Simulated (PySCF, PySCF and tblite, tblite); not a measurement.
# C3H6O: conformers and averaged spectra

Which conformers does C3H6O (`C=COC`) populate, and what do their averaged NMR parameters look like?

Computed with tblite 0.8.0 (tight binding) and PySCF 2.14.0 (DFT, with response routines of our own); each step states its level. Atoms count from 0 throughout.

## (1) The starting structure

10 atoms, charge 0, multiplicity 1; geometry from: MMFF94s geometry.

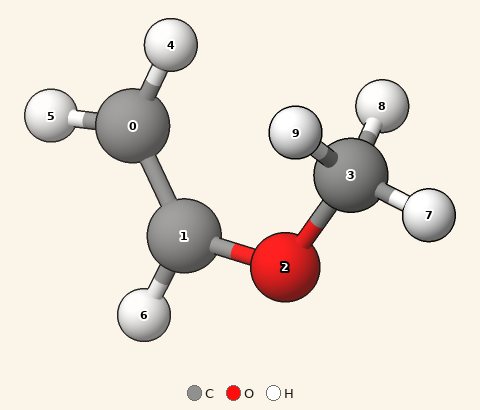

The starting geometry (carbon grey, oxygen red, hydrogen white), atoms numbered.

## (2) GFN2-xTB relaxation, conformer 1

Job settings and geometry (Å):

```
{"job": {"xc": "GFN2-xTB", "basis": "xTB", "kind": "relax"}, "charge": 0, "multiplicity": 1}
C      1.401500    -0.518200     0.074600
C      0.808900     0.545300    -0.516200
O     -0.490600     0.909400    -0.501900
C     -1.408800     0.088200     0.198700
H      0.843000    -1.248600     0.662700
H      2.458100    -0.668500    -0.026600
H      1.387100     1.263500    -1.086600
H     -2.402100     0.518000     0.115000
H     -1.428200    -0.930400    -0.218900
H     -1.159900     0.046000     1.276600
```

Started as:

```
> OMP_NUM_THREADS=1 python ens_run.py task.json out
```

One launch serves the whole session.

Standard output:

```text
step      E/eV     max force
  0    -367.50049    1.676
  1    -367.51990    1.380
  2    -367.53704    0.255
  3    -367.54076    0.216
  4    -367.54421    0.142
  5    -367.54542    0.106
  6    -367.54686    0.077
  7    -367.54718    0.047
  8    -367.54733    0.035
  9    -367.54733    0.035
 10    -367.54738    0.022
 11    -367.54746    0.017
 12    -367.54748    0.017
 13    -367.54751    0.015
 14    -367.54753    0.016
 15    -367.54757    0.022
 16    -367.54762    0.023
 17    -367.54767    0.019
 18    -367.54770    0.017
 19    -367.54771    0.013
 20    -367.54772    0.009
 21    -367.54773    0.009
 22    -367.54774    0.005
 23    -367.54774    0.003
```

Gain 0.047 eV; displacement 0.02 Å root mean square.

GFN2-xTB relaxation, conformer 2:

Job settings and geometry (Å):

```
{"job": {"xc": "GFN2-xTB", "basis": "xTB", "kind": "relax"}, "charge": 0, "multiplicity": 1}
C      1.934900     0.076500     0.102200
C      0.616100    -0.188200     0.098300
O     -0.202100     0.283300    -0.861100
C     -1.587700     0.100800    -0.557100
H      2.359400     0.695600    -0.668300
H      2.576800    -0.310700     0.870700
H      0.160600    -0.808300     0.862900
H     -2.179100     0.532300    -1.350400
H     -1.818500    -0.977400    -0.480600
H     -1.851500     0.600700     0.390500
```

Standard output:

```text
step      E/eV     max force
  0    -367.40519    1.690
  1    -367.42265    1.423
  2    -367.43805    0.200
  3    -367.43970    0.159
  4    -367.44193    0.124
  5    -367.44302    0.108
  6    -367.44448    0.105
  7    -367.44506    0.086
  8    -367.44552    0.076
  9    -367.44602    0.089
 10    -367.44661    0.083
 11    -367.44710    0.064
 12    -367.44749    0.062
 13    -367.44786    0.077
 14    -367.44829    0.076
 15    -367.44863    0.054
 16    -367.44882    0.038
 17    -367.44882    0.038
 18    -367.44889    0.032
 19    -367.44922    0.040
 20    -367.44929    0.047
 21    -367.44941    0.052
 22    -367.44967    0.037
 23    -367.44975    0.031
 24    -367.44985    0.025
 25    -367.44990    0.024
 26    -367.44997    0.027
 27    -367.45006    0.030
 28    -367.45017    0.033
 29    -367.45028    0.027
 30    -367.45039    0.034
 31    -367.45052    0.041
 32    -367.45069    0.041
 33    -367.45085    0.029
 34    -367.45097    0.025
 35    -367.45104    0.021
 36    -367.45108    0.018
 37    -367.45111    0.009
 38    -367.45112    0.008
 39    -367.45112    0.007
 40    -367.45113    0.008
 41    -367.45113    0.005
 42    -367.45114    0.005
 43    -367.45114    0.006
 44    -367.45114    0.007
 45    -367.45115    0.009
 46    -367.45116    0.012
 47    -367.45118    0.011
 48    -367.45119    0.010
 49    -367.45120    0.010
 50    -367.45122    0.012
 51    -367.45124    0.016
 52    -367.45127    0.016
 53    -367.45130    0.015
 54    -367.45132    0.014
 55    -367.45135    0.020
 56    -367.45140    0.026
 57    -367.45145    0.024
 58    -367.45149    0.013
 59    -367.45150    0.011
 60    -367.45152    0.012
 61    -367.45153    0.012
 62    -367.45155    0.011
 63    -367.45157    0.013
 64    -367.45159    0.013
 65    -367.45161    0.014
 66    -367.45163    0.012
 67    -367.45164    0.010
 68    -367.45167    0.010
 69    -367.45168    0.008
 70    -367.45169    0.005
 71    -367.45169    0.004
```

Gain 0.046 eV; displacement 0.09 Å root mean square.

## (3) DFT optimisation, start 1: PBE0-D3(BJ)/def2-SVP

Job settings and geometry (Å):

```
{"job": {"kind": "geom", "xc": "PBE0", "basis": "def2-SVP", "d3": "d3bj", "grid": 1, "maxiter": 40}, "charge": 0, "multiplicity": 1}
C      1.374938    -0.507156     0.072824
C      0.806538     0.539057    -0.505185
O     -0.497119     0.903532    -0.498592
C     -1.271294     0.513489     0.610757
H      0.831814    -1.232993     0.650376
H      2.432419    -0.663791    -0.023614
H      1.376669     1.255555    -1.081459
H     -2.274539     0.894833     0.428911
H     -1.305340    -0.576535     0.706110
H     -0.878491     0.942467     1.538160
```

Standard output:

```text
step      E/eV     max force
  0     -5244.83511   0.9576
  1     -5244.92771   0.5019
  2     -5244.94401   0.4871
  3     -5244.94536   0.5751
  4     -5244.91285   1.1081
  5     -5244.96715   0.1520
  6     -5244.97070   0.1492
  7     -5244.97268   0.0210
```

Run time: 15 s. Hardware: 1 thread of Arm Neoverse V1, shared host; peak memory 0.34 GiB.

The energy fell by 0.138 eV, and the atoms moved 0.23 Å (root mean square).

## (4) DFT optimisation, start 2: PBE0-D3(BJ)/def2-SVP

Job settings and geometry (Å):

```
{"job": {"kind": "geom", "xc": "PBE0", "basis": "def2-SVP", "d3": "d3bj", "grid": 1, "maxiter": 40}, "charge": 0, "multiplicity": 1}
C      1.934816     0.055916     0.079138
C      0.627890    -0.132560     0.153101
O     -0.233222     0.370685    -0.771080
C     -1.533680     0.642737    -0.310725
H      2.370445     0.620398    -0.724466
H      2.591925    -0.353184     0.821878
H      0.176453    -0.701950     0.959895
H     -2.086276     1.034215    -1.162991
H     -2.027143    -0.265137     0.053710
H     -1.526701     1.390921     0.489747
```

Standard output:

```text
step      E/eV     max force
  0     -5244.80705   0.9908
  1     -5244.84664   0.3658
  2     -5244.84632   0.2009
  3     -5244.85034   0.0687
  4     -5244.85080   0.1407
  5     -5244.85159   0.0852
  6     -5244.85181   0.0112
```

It took 13 s on 1 thread of Arm Neoverse V1, shared host; peak memory 0.34 GiB.

Gain 0.045 eV; displacement 0.11 Å root mean square.

## (5) Shieldings, conformer 1: PBE0/pcSseg-1 in chloroform

Job settings and geometry (Å):

```
{"job": {"xc": "PBE0", "basis": "pcSseg-1", "solvent": "chloroform", "kind": "nmr", "pop": true}, "charge": 0, "multiplicity": 1}
C      1.372859    -0.429608     0.163204
C      0.801949     0.567350    -0.523347
O     -0.440351     1.056945    -0.396371
C     -1.262963     0.476780     0.577204
H      0.862968    -0.989156     0.949510
H      2.401127    -0.706720    -0.071110
H      1.342824     1.105373    -1.308479
H     -2.236341     0.981497     0.520233
H     -1.403323    -0.604490     0.396691
H     -0.843155     0.610487     1.590753
```

Standard output:

```text
coarse grid: 8064 points
cycle   1  E = -192.7901970101  dE =  3.944e-01  |g| = 4.664e-01  |ddm| = 2.598e+00
cycle   2  E = -192.7702253559  dE =  1.997e-02  |g| = 5.858e-01  |ddm| = 6.759e-01
cycle   3  E = -192.8321470690  dE = -6.192e-02  |g| = 7.355e-02  |ddm| = 3.908e-01
cycle   4  E = -192.8330115405  dE = -8.645e-04  |g| = 2.875e-02  |ddm| = 5.739e-02
cycle   5  E = -192.8331888713  dE = -1.773e-04  |g| = 9.020e-03  |ddm| = 2.511e-02
cycle   6  E = -192.8332074174  dE = -1.855e-05  |g| = 2.618e-03  |ddm| = 7.943e-03
cycle   7  E = -192.8332090521  dE = -1.635e-06  |g| = 1.897e-04  |ddm| = 1.946e-03
final grid: 77064 points
cycle   8  E = -192.8681096712  dE = -2.042e-05  |g| = 1.017e-02  |ddm| = 2.006e-02
cycle   9  E = -192.8680878177  dE =  2.185e-05  |g| = 1.510e-02  |ddm| = 1.365e-02
cycle  10  E = -192.8681289146  dE = -4.110e-05  |g| = 1.556e-03  |ddm| = 8.793e-03
cycle  11  E = -192.8681294773  dE = -5.627e-07  |g| = 1.765e-04  |ddm| = 1.268e-03
cycle  12  E = -192.8681294816  dE = -4.310e-09  |g| = 1.114e-04  |ddm| = 1.796e-04
cycle  13  E = -192.8681294846  dE = -2.991e-09  |g| = 1.543e-05  |ddm| = 8.098e-05
cycle  14  E = -192.8681294847  dE = -4.923e-11  |g| = 4.030e-06  |ddm| = 1.197e-05
converged SCF energy = -192.8681294847

GIAO shielding tensors (ppm)
atom      isotropic    diamagn.    paramagn.     s11        s22        s33       span
  0 C       97.987     258.642    -160.656      5.342    114.214    174.403    169.061
  1 C       23.736     251.266    -227.530    -87.795     54.277    104.726    192.521
  2 O      215.985     395.777    -179.791     84.867    238.206    324.882    240.015
  3 C      130.774     247.704    -116.929     99.737    115.223    177.364     77.627
  4 H       27.086      32.261      -5.175     24.634     25.131     31.494      6.861
  5 H       27.136      29.737      -2.601     25.826     25.926     29.657      3.831
  6 H       24.543      29.354      -4.811     21.376     25.303     26.951      5.575
  7 H       27.281      28.468      -1.187     23.471     25.883     32.489      9.018
  8 H       27.867      30.666      -2.799     25.093     25.535     32.973      7.880
  9 H       27.900      29.954      -2.054     25.190     25.380     33.130      7.940
```

Run time: 5.4 s. Hardware: 1 thread of Arm Neoverse V1, shared host; peak memory 0.48 GiB.

Key values: HOMO -6.73 eV, LUMO 0.93 eV; dipole 1.16 D.

## (6) Single-point energy, conformer 1: PBE0/def2-TZVP in chloroform

Changed since step 5:

```diff
@@ -1,2 +1,2 @@
-{"job": {"xc": "PBE0", "basis": "pcSseg-1", "solvent": "chloroform", "kind": "nmr", "pop": true}, "charge": 0, "multiplicity": 1}
+{"job": {"xc": "PBE0", "basis": "def2-TZVP", "solvent": "chloroform", "kind": "sp"}, "charge": 0, "multiplicity": 1}
 C      1.372859    -0.429608     0.163204
```

Standard output:

```text
coarse grid: 8064 points
cycle   1  E = -192.9246743450  dE =  3.875e-01  |g| = 4.869e-01  |ddm| = 2.165e+00
cycle   2  E = -192.8980259386  dE =  2.665e-02  |g| = 6.325e-01  |ddm| = 7.147e-01
cycle   3  E = -192.9697673762  dE = -7.174e-02  |g| = 8.343e-02  |ddm| = 4.326e-01
cycle   4  E = -192.9708299816  dE = -1.063e-03  |g| = 3.522e-02  |ddm| = 5.997e-02
cycle   5  E = -192.9710958203  dE = -2.658e-04  |g| = 1.017e-02  |ddm| = 2.605e-02
cycle   6  E = -192.9711191454  dE = -2.333e-05  |g| = 2.907e-03  |ddm| = 7.574e-03
cycle   7  E = -192.9711211359  dE = -1.991e-06  |g| = 2.722e-04  |ddm| = 2.099e-03
final grid: 77064 points
cycle   8  E = -192.9642943599  dE = -4.879e-05  |g| = 9.686e-03  |ddm| = 5.134e-02
cycle   9  E = -192.9642756135  dE =  1.875e-05  |g| = 1.414e-02  |ddm| = 1.188e-02
cycle  10  E = -192.9643114300  dE = -3.582e-05  |g| = 1.670e-03  |ddm| = 7.325e-03
cycle  11  E = -192.9643120331  dE = -6.031e-07  |g| = 2.548e-04  |ddm| = 1.303e-03
cycle  12  E = -192.9643120453  dE = -1.223e-08  |g| = 1.251e-04  |ddm| = 2.496e-04
cycle  13  E = -192.9643120489  dE = -3.574e-09  |g| = 2.739e-05  |ddm| = 8.664e-05
cycle  14  E = -192.9643120490  dE = -1.666e-10  |g| = 3.601e-06  |ddm| = 1.967e-05
converged SCF energy = -192.9643120490
```

It took 4.3 s on 1 thread of Arm Neoverse V1, shared host; peak memory 0.69 GiB.

Key values: HOMO -6.73 eV, LUMO 0.83 eV; dipole 1.06 D.

## (7) Shieldings, conformer 2: PBE0/pcSseg-1 in chloroform

Job settings and geometry (Å):

```
{"job": {"xc": "PBE0", "basis": "pcSseg-1", "solvent": "chloroform", "kind": "nmr", "pop": false}, "charge": 0, "multiplicity": 1}
C      1.963501     0.023527     0.060189
C      0.636200    -0.034333     0.178915
O     -0.205405     0.519939    -0.714127
C     -1.542996     0.632766    -0.313531
H      2.431770     0.555623    -0.770276
H      2.594600    -0.477866     0.793437
H      0.155615    -0.564524     1.013837
H     -2.114556     0.996264    -1.177212
H     -1.960952    -0.341264     0.000329
H     -1.663271     1.351909     0.516645
```

Standard output:

```text
coarse grid: 8064 points
cycle   1  E = -192.7831445697  dE =  3.907e-01  |g| = 4.871e-01  |ddm| = 2.615e+00
cycle   2  E = -192.7576302731  dE =  2.551e-02  |g| = 6.239e-01  |ddm| = 7.288e-01
cycle   3  E = -192.8290901433  dE = -7.146e-02  |g| = 6.928e-02  |ddm| = 4.203e-01
cycle   4  E = -192.8298788026  dE = -7.887e-04  |g| = 2.536e-02  |ddm| = 5.197e-02
cycle   5  E = -192.8300114339  dE = -1.326e-04  |g| = 9.481e-03  |ddm| = 2.261e-02
cycle   6  E = -192.8300322929  dE = -2.086e-05  |g| = 2.351e-03  |ddm| = 8.039e-03
cycle   7  E = -192.8300336082  dE = -1.315e-06  |g| = 2.316e-04  |ddm| = 1.859e-03
final grid: 77064 points
cycle   8  E = -192.8647068744  dE = -1.397e-05  |g| = 9.828e-03  |ddm| = 1.724e-02
cycle   9  E = -192.8646887498  dE =  1.812e-05  |g| = 1.423e-02  |ddm| = 1.251e-02
cycle  10  E = -192.8647247331  dE = -3.598e-05  |g| = 1.449e-03  |ddm| = 7.984e-03
cycle  11  E = -192.8647252160  dE = -4.829e-07  |g| = 1.671e-04  |ddm| = 1.144e-03
cycle  12  E = -192.8647252201  dE = -4.062e-09  |g| = 1.006e-04  |ddm| = 1.748e-04
cycle  13  E = -192.8647252226  dE = -2.543e-09  |g| = 1.028e-05  |ddm| = 7.299e-05
cycle  14  E = -192.8647252226  dE = -1.853e-11  |g| = 3.978e-06  |ddm| = 9.149e-06
converged SCF energy = -192.8647252226

GIAO shielding tensors (ppm)
atom      isotropic    diamagn.    paramagn.     s11        s22        s33       span
  0 C       92.349     255.144    -162.795     -8.152    122.984    162.214    170.366
  1 C       23.062     255.796    -232.734    -81.116     58.972     91.331    172.447
  2 O      234.210     396.846    -162.636    117.349    289.288    295.994    178.645
  3 C      125.637     245.042    -119.405     93.184    100.858    182.867     89.683
  4 H       26.720      30.143      -3.424     24.114     25.193     30.852      6.738
  5 H       27.035      29.504      -2.469     25.112     25.925     30.067      4.956
  6 H       25.021      31.908      -6.887     23.141     24.063     27.859      4.718
  7 H       27.513      28.069      -0.556     23.973     25.627     32.939      8.965
  8 H       27.733      29.224      -1.491     24.602     25.746     32.850      8.248
  9 H       27.765      28.766      -1.001     24.320     25.630     33.345      9.025
```

It took 4.4 s on 1 thread of Arm Neoverse V1, shared host; peak memory 0.48 GiB.

This run: HOMO -6.59 eV, LUMO 0.70 eV; dipole 2.21 D.

## (8) Single-point energy, conformer 2: PBE0/def2-TZVP in chloroform

Changed since step 7:

```diff
@@ -1,2 +1,2 @@
-{"job": {"xc": "PBE0", "basis": "pcSseg-1", "solvent": "chloroform", "kind": "nmr", "pop": false}, "charge": 0, "multiplicity": 1}
+{"job": {"xc": "PBE0", "basis": "def2-TZVP", "solvent": "chloroform", "kind": "sp"}, "charge": 0, "multiplicity": 1}
 C      1.963501     0.023527     0.060189
```

Standard output:

```text
coarse grid: 8064 points
cycle   1  E = -192.9179446181  dE =  3.834e-01  |g| = 5.062e-01  |ddm| = 2.162e+00
cycle   2  E = -192.8848873854  dE =  3.306e-02  |g| = 6.713e-01  |ddm| = 8.153e-01
cycle   3  E = -192.9670448667  dE = -8.216e-02  |g| = 7.858e-02  |ddm| = 5.085e-01
cycle   4  E = -192.9679927030  dE = -9.478e-04  |g| = 3.262e-02  |ddm| = 5.610e-02
cycle   5  E = -192.9682127446  dE = -2.200e-04  |g| = 1.106e-02  |ddm| = 2.480e-02
cycle   6  E = -192.9682413487  dE = -2.860e-05  |g| = 2.469e-03  |ddm| = 8.076e-03
cycle   7  E = -192.9682427744  dE = -1.426e-06  |g| = 3.141e-04  |ddm| = 2.007e-03
final grid: 77064 points
cycle   8  E = -192.9612489103  dE = -3.617e-05  |g| = 9.428e-03  |ddm| = 4.665e-02
cycle   9  E = -192.9612330116  dE =  1.590e-05  |g| = 1.345e-02  |ddm| = 1.086e-02
cycle  10  E = -192.9612648536  dE = -3.184e-05  |g| = 1.562e-03  |ddm| = 7.192e-03
cycle  11  E = -192.9612653805  dE = -5.268e-07  |g| = 2.054e-04  |ddm| = 1.236e-03
cycle  12  E = -192.9612653860  dE = -5.590e-09  |g| = 1.391e-04  |ddm| = 2.098e-04
cycle  13  E = -192.9612653908  dE = -4.719e-09  |g| = 1.235e-05  |ddm| = 8.649e-05
cycle  14  E = -192.9612653908  dE = -3.092e-11  |g| = 3.379e-06  |ddm| = 1.332e-05
converged SCF energy = -192.9612653908
```

It took 4.5 s on 1 thread of Arm Neoverse V1, shared host; peak memory 0.68 GiB.

Key values: HOMO -6.61 eV, LUMO 0.59 eV; dipole 2.06 D.

## (9) Couplings, conformer 1: B3LYP/pcJ-1

Job settings and geometry (Å):

```
{"job": {"xc": "B3LYP", "basis": "pcJ-1", "kind": "j"}, "charge": 0, "multiplicity": 1}
C      1.372859    -0.429608     0.163204
C      0.801949     0.567350    -0.523347
O     -0.440351     1.056945    -0.396371
C     -1.262963     0.476780     0.577204
H      0.862968    -0.989156     0.949510
H      2.401127    -0.706720    -0.071110
H      1.342824     1.105373    -1.308479
H     -2.236341     0.981497     0.520233
H     -1.403323    -0.604490     0.396691
H     -0.843155     0.610487     1.590753
```

Standard output:

```text
coarse grid: 8064 points
cycle   1  E = -193.0287052009  dE =  3.586e-01  |g| = 5.457e-01  |ddm| = 2.377e+00
cycle   2  E = -192.9790788024  dE =  4.963e-02  |g| = 7.661e-01  |ddm| = 9.141e-01
cycle   3  E = -193.0833117743  dE = -1.042e-01  |g| = 1.106e-01  |ddm| = 5.696e-01
cycle   4  E = -193.0850861487  dE = -1.774e-03  |g| = 5.212e-02  |ddm| = 9.649e-02
cycle   5  E = -193.0856621969  dE = -5.760e-04  |g| = 1.612e-02  |ddm| = 4.518e-02
cycle   6  E = -193.0857249112  dE = -6.271e-05  |g| = 3.786e-03  |ddm| = 1.442e-02
cycle   7  E = -193.0857282317  dE = -3.321e-06  |g| = 3.181e-04  |ddm| = 2.793e-03
final grid: 77064 points
cycle   8  E = -193.1285565462  dE = -1.014e-04  |g| = 5.960e-03  |ddm| = 1.692e-02
cycle   9  E = -193.1285509229  dE =  5.623e-06  |g| = 7.960e-03  |ddm| = 7.666e-03
cycle  10  E = -193.1285629514  dE = -1.203e-05  |g| = 1.549e-03  |ddm| = 4.960e-03
cycle  11  E = -193.1285633783  dE = -4.269e-07  |g| = 5.656e-04  |ddm| = 1.609e-03
cycle  12  E = -193.1285634502  dE = -7.184e-08  |g| = 1.350e-04  |ddm| = 4.717e-04
cycle  13  E = -193.1285634542  dE = -4.065e-09  |g| = 2.126e-05  |ddm| = 9.363e-05
cycle  14  E = -193.1285634543  dE = -1.000e-10  |g| = 4.822e-06  |ddm| = 1.788e-05
converged SCF energy = -193.1285634543

Indirect spin-spin couplings (Hz)
  i      j    bonds     total        FC       PSO       DSO        SD
  0 C    1 C    1     84.963    93.453    -8.674     0.185         -
  0 C    2 O    2      5.214     2.297     2.867     0.049         -
  0 C    3 C    3      6.660     6.722    -0.054    -0.008         -
  0 C    4 H    1    165.834   164.262     0.929     0.643         -
  0 C    5 H    1    173.906   172.409     0.920     0.577         -
  0 C    6 H    2     10.019    11.217    -0.661    -0.537         -
  0 C    7 H    4      0.483     0.627     0.303    -0.447         -
  0 C    8 H    4      0.695     0.774    -0.180     0.102         -
  0 C    9 H    4      0.629     0.710    -0.160     0.079         -
  1 C    2 O    1     27.746    22.525     5.338    -0.117         -
  1 C    3 C    2     -2.706    -2.287    -0.345    -0.074         -
  1 C    4 H    2     -4.183    -2.550    -1.187    -0.446         -
  1 C    5 H    2      6.462     8.063    -1.218    -0.384         -
  1 C    6 H    1    190.693   189.815    -0.067     0.944         -
  1 C    7 H    3     11.720    11.874     0.518    -0.672         -
  1 C    8 H    3      1.699     1.938    -0.120    -0.119         -
  1 C    9 H    3      1.396     1.621    -0.091    -0.134         -
  2 O    3 C    1     22.935    23.193    -0.154    -0.104         -
  2 O    4 H    3     -3.355    -3.767     0.298     0.114         -
  2 O    5 H    3     -4.108    -4.828     0.405     0.315         -
  2 O    6 H    2    -26.578   -26.935     0.219     0.138         -
  2 O    7 H    2    -15.225   -14.745    -0.575     0.095         -
  2 O    8 H    2     -2.176    -1.538    -0.802     0.164         -
  2 O    9 H    2     -2.268    -1.644    -0.786     0.163         -
  3 C    4 H    4      0.490     0.471    -0.228     0.248         -
  3 C    5 H    4      0.916     0.956     0.367    -0.407         -
  3 C    6 H    3      9.030     9.136     0.588    -0.694         -
  3 C    7 H    1    153.044   152.079     0.271     0.694         -
  3 C    8 H    1    145.928   144.906     0.270     0.751         -
  3 C    9 H    1    146.234   145.214     0.272     0.749         -
  4 H    5 H    2     -2.012    -2.349     3.763    -3.426         -
  4 H    6 H    3     15.730    16.164     2.813    -3.247         -
  4 H    8 H    5     -0.435    -0.526    -1.730     1.822         -
  4 H    9 H    5     -0.389    -0.458    -1.561     1.631         -
  5 H    6 H    3      8.029     8.391     0.224    -0.585         -
  5 H    7 H    5     -0.269    -0.113     1.613    -1.769         -
  5 H    8 H    5     -0.417    -0.314     1.117    -1.220         -
  5 H    9 H    5     -0.433    -0.326     1.121    -1.228         -
  6 H    7 H    4     -0.363    -0.240     2.013    -2.136         -
  6 H    8 H    4     -0.920    -0.714     1.852    -2.058         -
  6 H    9 H    4     -0.918    -0.715     1.837    -2.039         -
  7 H    8 H    2    -11.927   -11.897     2.540    -2.570         -
  7 H    9 H    2    -11.906   -11.877     2.548    -2.578         -
  8 H    9 H    2    -10.650   -10.674     2.373    -2.349         -
```

Run time: 8.9 s. Hardware: 1 thread of Arm Neoverse V1, shared host; peak memory 0.76 GiB.

In short: HOMO -6.45 eV, LUMO 0.73 eV; dipole 0.98 D.

[end of part 1 of 2]
